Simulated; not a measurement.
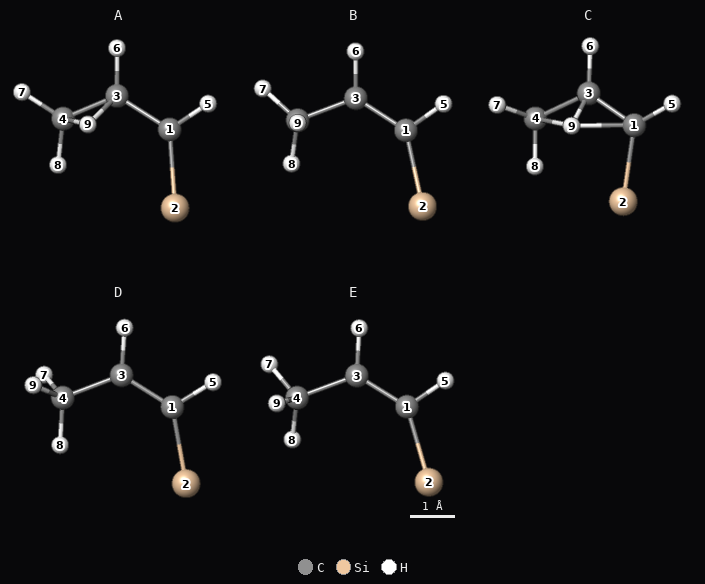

5 geometries from one relaxation of C3H5Si (charge +1), in shuffled order. Style: ball-and-stick. Shown at a tilt.



Method: RKS PBE-D4/def2-SVP. (force threshold 0.03 eV/Å; at most 250 steps)

> Put them in the order of the run, from the start to the converged end.

C, A, B, E, D. They are steps 0, 3, 6, 9, 18, at +419.2 kJ/mol, +189.6 kJ/mol, +55.7 kJ/mol, +11.3 kJ/mol relative to the last. After 17 accepted moves (18 points after the start) the energy has fallen by 419.2 kJ/mol. Largest force component: 6.5 eV/Å at the start, 0.0099 eV/Å at the end. The line search rejected the trial step at point 11 of the run, counted from 0. H9 moves most after the best rigid fit: 1.63 Å. By element the largest moves are H 1.63 Å, Si 0.79 Å, C 0.55 Å. Near-neighbour distances that change, for instance: Si2–H9 2.144 → 4.246 Å, C1–H9 1.458 → 3.283 Å, C3–H9 1.060 → 2.124 Å, C4–H9 1.491 → 1.115 Å. Bonds break, among them: C3–H9 (1.06 → 2.12 Å). Among the angles between lasting bonds that change: Si2–C1–C3 112.8° → 131.4°, Si2–C1–H5 126.9° → 112.0°, C3–C1–H5 120.3° → 116.6°.

The run behind this (9 atoms in its input) took 24 s of wall time on 2 threads of Arm Neoverse V2. The command was `dft run in.yaml --threads 2 --pin off --events-out ev --progress --plain --max-ram 4352MiB`. The host was shared with other jobs. The program was a development build.
